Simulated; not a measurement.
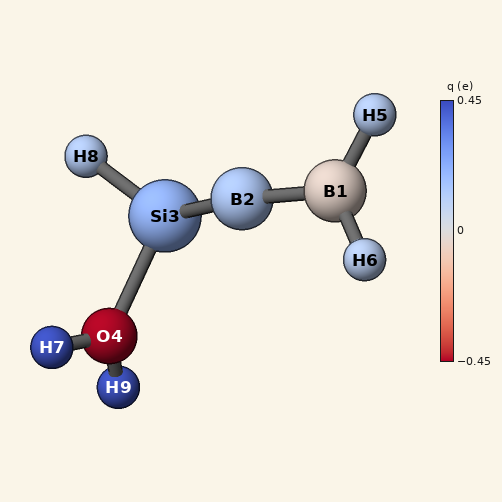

Atoms are coloured by their Mulliken charges. The species has charge +1 and is a spin singlet. Computed geometry: PBE0-D4/def2-TZVP optimisation. No frequency run is at hand to confirm it as a minimum. Level of theory: RKS PBE0-D4/def2-TZVP.

List the Mulliken charges.

| atom | value (e) |
| --- | --- |
| B1 | −0.04 |
| B2 | 0.12 |
| Si3 | 0.19 |
| O4 | −0.45 |
| H5 | 0.10 |
| H6 | 0.10 |
| H7 | 0.43 |
| H8 | 0.11 |
| H9 | 0.43 |

Mulliken values depend strongly on the basis set and can even reverse the polarity of a bond.

The PBE0-D4/def2-TZVP run behind this (9 atoms in its input) took 48 s (wall time) on 2 threads of Arm Neoverse V1. The host was shared, so the time is rough. The program was a development build.
